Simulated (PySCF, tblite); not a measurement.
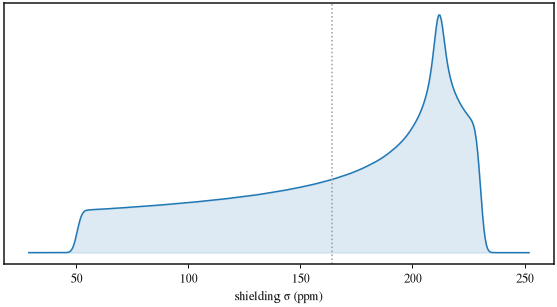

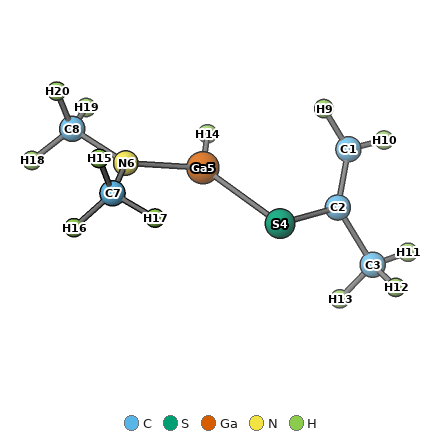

Static powder pattern (¹⁵N) from GIAO shielding tensors of C₅H₁₂GaNS, SMILES C=C(C)[S][GaH][N](C)C, singlet, PBE0/pcSseg-1 with PySCF 2.14.0, at a GFN2-xTB geometry (a minimum by its frequencies); absolute shielding, one fixed geometry of the isolated molecule without any motion, no dipolar terms. The dotted line is the isotropic value; skew is 3(σiso − σ22)/span.

> The pattern belongs to N6. Give the principal values, span and skew.

N6: σ11, σ22, σ33 = 50, 212, 230 ppm, isotropic 164, span 180 ppm, skew −0.79.

Known limits of this run: the tight-binding geometry is rougher than a DFT one and adds to the error; relativity, spin-orbit coupling included, is left out, which matters for Ga nuclei and their neighbours; one conformer of a flexible molecule.

Wall-clock with 20 atoms in the input: PBE0/pcSseg-1 NMR shielding in PySCF, 93 s, on one thread of Arm Neoverse N1. Time covers all that its run computed. The hosts were shared with other jobs.
